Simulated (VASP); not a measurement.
## Run report: MnO, efg calculation (part 1 of 2)

The run: efg calculation of MnO (F-43m, 2 atoms in the cell). Method and program: Kohn-Sham DFT of a periodic cell, LDA, VASP PAW LDA potentials, recommended, spin-polarised (VASP 6.6.1).

The structure was built on a prototype by a generator; it need not be a known phase.

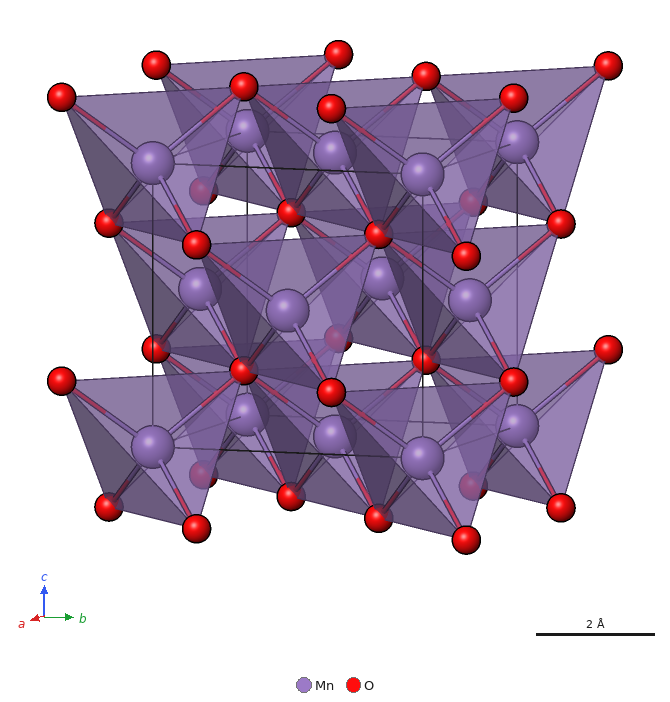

Figure 1. The structure (polyhedral view of the cell 4 times as large as that of the calculation, set on its symmetry axes, seen slightly off an axis; polyhedra are completed across the faces of the cell).

INCAR
```
  PREC = Accurate
  ENCUT = 520
  EDIFF = 1E-8
  ISMEAR = 0
  SIGMA = 0.02
  LREAL = False
  LASPH = True
  NELM = 100
  ALGO = Normal
  ISIF = 2
  LWAVE = False
  LCHARG = False
  ISPIN = 2
  MAGMOM = 4 0
  LORBIT = 11
  LMAXMIX = 4
  GGA = CA
  LEFG = True
```

KPOINTS
```
Automatic mesh
0
Gamma
  9 9 9
```

POSCAR
```
MnO
1.0
    0.0000000000      2.4365134300      2.4365134300
    2.4365134300      0.0000000000      2.4365134300
    2.4365134300      2.4365134300      0.0000000000
Mn O
1 1
Direct
    0.0000000000      0.0000000000      0.0000000000
    0.2500000000      0.2500000000      0.2500000000
```

Launch command:
```bash
cat potpaw_LDA.64/Mn_pv/POTCAR potpaw_LDA.64/O/POTCAR > POTCAR
mpirun -np 1 vasp_std > vasp.out
```

OSZICAR
```
N       E                     dE             d eps       ncg     rms          rms(c)
DAV:   1     0.161950357037E+03    0.16195E+03   -0.11068E+04  2108   0.140E+03
DAV:   2    -0.109223559508E+02   -0.17287E+03   -0.16408E+03  2324   0.373E+02
DAV:   3    -0.200119336217E+02   -0.90896E+01   -0.90114E+01  2345   0.955E+01
DAV:   4    -0.201052954272E+02   -0.93362E-01   -0.93349E-01  2478   0.104E+01
DAV:   5    -0.201065614674E+02   -0.12660E-02   -0.12660E-02  2387   0.120E+00    0.142E+01
DAV:   6    -0.180485580854E+02    0.20580E+01   -0.21667E+01  2735   0.520E+01    0.148E+01
DAV:   7    -0.173173157784E+02    0.73124E+00   -0.31255E+00  2499   0.304E+01    0.804E+00
DAV:   8    -0.173253222297E+02   -0.80065E-02   -0.30190E-01  2128   0.496E+00    0.471E+00
DAV:   9    -0.172897456873E+02    0.35577E-01   -0.16906E-01  2317   0.432E+00    0.205E+00
DAV:  10    -0.172926569582E+02   -0.29113E-02   -0.37225E-02  2261   0.238E+00    0.388E-01
DAV:  11    -0.172909851196E+02    0.16718E-02   -0.85071E-03  2212   0.823E-01    0.429E-01
DAV:  12    -0.172916138767E+02   -0.62876E-03   -0.19324E-03  2839   0.495E-01    0.991E-02
DAV:  13    -0.172915760937E+02    0.37783E-04   -0.27082E-04  2163   0.151E-01    0.619E-02
DAV:  14    -0.172916071776E+02   -0.31084E-04   -0.15541E-04  2289   0.100E-01    0.429E-02
DAV:  15    -0.172915921137E+02    0.15064E-04   -0.90956E-05  2275   0.814E-02    0.154E-02
DAV:  16    -0.172915921590E+02   -0.45304E-07   -0.25948E-06  2158   0.179E-02    0.595E-03
DAV:  17    -0.172915922185E+02   -0.59518E-07   -0.48960E-07  2289   0.545E-03    0.257E-03
DAV:  18    -0.172915922471E+02   -0.28589E-07   -0.31520E-08  2177   0.206E-03    0.825E-04
DAV:  19    -0.172915922456E+02    0.15330E-08   -0.25348E-08  1911   0.124E-03
   1 F= -.17291592E+02 E0= -.17291539E+02  d E =-.105629E-03  mag=     4.9942
```

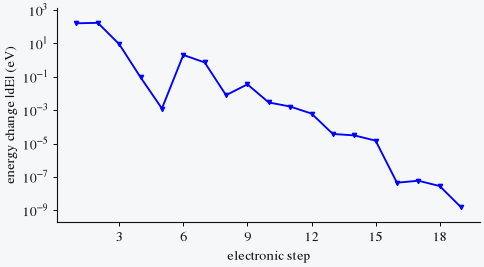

Figure 2. Convergence of the self-consistent field: energy change |dE| against the electronic step. It takes 19 electronic steps. The density is held fixed in the first few steps, and dE rises again when its update begins.

Parts of OUTCAR
```
PREC = Accurate
   ENCUT = 520
   EDIFF = 1E-8
   ISMEAR = 0
   LREAL = False
   LASPH = True
   NELM = 100
   ISIF = 2
   ISPIN = 2
   LORBIT = 11
   GGA = CA

 ion  position               nearest neighbor table
   1  0.000  0.000  0.000-   2 2.11   2 2.11   2 2.11   2 2.11
   2  0.250  0.250  0.250-   1 2.11   1 2.11   1 2.11   1 2.11

  LATTYP: Found a face centered cubic cell.
 ALAT       =     4.8730268600

  Lattice vectors:

 A1 = (   0.0000000000,   2.4365134300,   2.4365134300)
 A2 = (   2.4365134300,   0.0000000000,   2.4365134300)
 A3 = (   2.4365134300,   2.4365134300,   0.0000000000)

Analysis of symmetry for initial positions (statically):
=====================================================================
 Subroutine PRICEL returns:
 Original cell was already a primitive cell.

 Routine SETGRP: Setting up the symmetry group for a
 face centered cubic supercell.

 Subroutine GETGRP returns: Found 24 space group operations
 (whereof 24 operations were pure point group operations)
 out of a pool of 48 trial point group operations.

The static configuration has the point symmetry T_d .

Analysis of symmetry for dynamics (positions and initial velocities):
=====================================================================
 Subroutine PRICEL returns:
 Original cell was already a primitive cell.

 Routine SETGRP: Setting up the symmetry group for a
 face centered cubic supercell.

 Subroutine GETGRP returns: Found 24 space group operations
 (whereof 24 operations were pure point group operations)
 out of a pool of 48 trial point group operations.

The dynamic configuration has the point symmetry T_d .

Analysis of structural, dynamic, and magnetic symmetry:
=====================================================================
 Subroutine PRICEL returns:
 Original cell was already a primitive cell.

 Routine SETGRP: Setting up the symmetry group for a
 face centered cubic supercell.

 Subroutine GETGRP returns: Found 24 space group operations
 (whereof 24 operations were pure point group operations)
 out of a pool of 48 trial point group operations.

The overall configuration has the point symmetry T_d .

 Subroutine INISYM returns: Found 24 space group operations
 (whereof 24 operations are pure point group operations),
 and found     1 'primitive' translations

----------------------------------------------------------------------------------------

                                     Primitive cell

  volume of cell :      28.9292

  direct lattice vectors                    reciprocal lattice vectors
     0.000000000  2.436513430  2.436513430    -0.205211264  0.205211264  0.205211264
     2.436513430  0.000000000  2.436513430     0.205211264 -0.205211264  0.205211264
     2.436513430  2.436513430  0.000000000     0.205211264  0.205211264 -0.205211264

  length of vectors
     3.445750338  3.445750338  3.445750338     0.355436335  0.355436335  0.355436335

  position of ions in fractional coordinates (direct lattice)
     0.000000000  0.000000000  0.000000000
     0.250000000  0.250000000  0.250000000

  ion indices of the primitive-cell ions
   primitive index   ion index
                 1           1
                 2           2

----------------------------------------------------------------------------------------

 KPOINTS: Automatic mesh

Automatic generation of k-mesh.
 Grid dimensions read from file:
 generate k-points for:    9    9    9

 Generating k-lattice:

  Cartesian coordinates                     Fractional coordinates (reciprocal lattice)
    -0.022801252  0.022801252  0.022801252     0.111111111  0.000000000  0.000000000
     0.022801252 -0.022801252  0.022801252     0.000000000  0.111111111  0.000000000
     0.022801252  0.022801252 -0.022801252     0.000000000  0.000000000  0.111111111

  Length of vectors
     0.039492926  0.039492926  0.039492926

  Shift w.r.t. Gamma in fractional coordinates (k-lattice)
     0.000000000  0.000000000  0.000000000

 Subroutine IBZKPT returns following result:
 ===========================================

 Found     35 irreducible k-points:

 Following reciprocal coordinates:
            Coordinates               Weight
  0.000000  0.000000  0.000000      1.000000
  0.111111  0.000000  0.000000      8.000000
  0.222222  0.000000  0.000000      8.000000
  0.333333  0.000000  0.000000      8.000000
  0.444444  0.000000  0.000000      8.000000
  0.111111  0.111111  0.000000      6.000000
  0.222222  0.111111  0.000000     24.000000
  0.333333  0.111111  0.000000     24.000000
  0.444444  0.111111  0.000000     24.000000
 -0.444444  0.111111  0.000000     24.000000
 -0.333333  0.111111  0.000000     24.000000
 -0.222222  0.111111  0.000000     24.000000
 -0.111111  0.111111  0.000000     12.000000
  0.222222  0.222222  0.000000      6.000000
  0.333333  0.222222  0.000000     24.000000
  0.444444  0.222222  0.000000     24.000000
 -0.444444  0.222222  0.000000     24.000000
 -0.333333  0.222222  0.000000     24.000000
 -0.222222  0.222222  0.000000     12.000000
  0.333333  0.333333  0.000000      6.000000
  0.444444  0.333333  0.000000     24.000000
 -0.444444  0.333333  0.000000     24.000000
 -0.333333  0.333333  0.000000     12.000000
  0.444444  0.444444  0.000000      6.000000
 [... further k-points ...]
   k-points           NKPTS =     35   k-points in BZ     NKDIM =     35   number of bands    NBANDS=     15
   number of dos      NEDOS =    301   number of ions     NIONS =      2
   total plane-waves  NPLWV =  21952
   dimension x,y,z NGX =    28 NGY =   28 NGZ =   28
   dimension x,y,z NGXF=    56 NGYF=   56 NGZF=   56
   ions per type =               1   1
   NGX,Y,Z   is equivalent  to a cutoff of  13.51, 13.51, 13.51 a.u.
   NGXF,Y,Z  is equivalent  to a cutoff of  27.02, 27.02, 27.02 a.u.
 SYSTEM =  unknown system
   PREC   = accura    normal or accurate (medium, high low for compatibility)
   ISTART =      0    job   : 0-new  1-cont  2-samecut
   ICHARG =      2    charge: 1-file 2-atom 10-const
   ISPIN  =      2    spin polarized calculation?
   LNONCOLLINEAR =      F non collinear calculations
   LSORBIT =      F    spin-orbit coupling
   LASPH  =      T    aspherical Exc in radial PAW
   ENCUT  =  520.0 eV  38.22 Ry    6.18 a.u.   6.41  6.41  6.41*2*pi/ulx,y,z
   NELM   =    100;   NELMIN=  2; NELMDL= -5     # of ELM steps
   EDIFF  = 0.1E-07   stopping-criterion for ELM
   LREAL  =      F    real-space projection
   EDIFFG = 0.1E-06   stopping-criterion for IOM
   NSW    =      0    number of steps for IOM
   IBRION =     -1    ionic relax: 0-MD 1-quasi-New 2-CG
   NFREE  =      0    steps in history (QN), initial steepest desc. (CG)
   ISIF   =      2    stress and relaxation
   ISYM   =      2    0-nonsym 1-usesym 2-fastsym
   POTIM  = 0.5000    time-step for ionic-motion
   TEBEG  =    0.0;   TEEND  =   0.0 temperature during run
   PSTRESS=    0.0 pullay stress
   NELECT =      19.0000    total number of electrons
   NUPDOWN=      -1.0000    fix difference up-down
   EMIN   =  10.00;   EMAX   =-10.00  energy-range for DOS
   EFERMI =   0.00;   METHOD = LEGACY
   ISMEAR =     0;   SIGMA  =   0.02  broadening in eV -4-tet -1-fermi 0-gaus
   EFERMI_NEDOS =   21; number of points for ismear=-14 and -15
   IALGO  =     38    algorithm
   IMIX   =      4    mixing-type and parameters
     AMIX     =   0.40;   BMIX     =  1.00
     AMIX_MAG =   1.60;   BMIX_MAG =  1.00
  volume/ion in A,a.u.               =      14.46        97.61
  Fermi-wavevector in a.u.,A,eV,Ry     =   1.423029  2.689136 27.551972  2.025013
  Thomas-Fermi vector in A             =   2.543670
   LORBIT       =     11    0 simple, 1 ext, 2 COOP (PROOUT), +10 PAW based schemes
   GGA     = CA    functional components
   LHFCALC =     F    Hartree Fock is set to
   AEXX    =    0.0000 exact exchange contribution
   IVDW    =     0    specifies the selected vdW correction
   LEPSILON=     F    determine dielectric tensor
   LRPA    =     F    only Hartree local field effects (RPA)
 spin polarized calculation
 Gauss-broadening in eV      SIGMA  =   0.02
  energy-cutoff  :      520.00
  volume of cell :       28.93
 maximum number of plane-waves:       793
 NGX is ok and might be reduce to    28
   NGX = 13   NGY = 13   NGZ = 13

 number of electron      19.0000008 magnetization       4.9941996

 Free energy of the ion-electron system (eV)
  ---------------------------------------------------
  ext. energy  EPLUGINS =         0.00000000
  ---------------------------------------------------
  free energy    TOTEN  =       -17.29159225 eV

  energy without entropy =      -17.29148662  energy(sigma->0) =      -17.29153943

 E-fermi :   4.5025     XC(G=0): -10.6845     alpha+bet : -9.6737

 val. band max:        4.4801158960   @ k =   0.1111   0.0000   0.0000
 cond. band min:       4.5206589141   @ k =   0.1111   0.0000   0.0000
 fundamental gap:      0.0405430181
 Fermi energy:         4.5024530169

 spin component 1
```

Cost: the VASP run behind this (2 atoms in its input) needed 20 s on one MPI rank of Intel Xeon 6975P-C (Granite Rapids). The host was shared, so the time is rough.
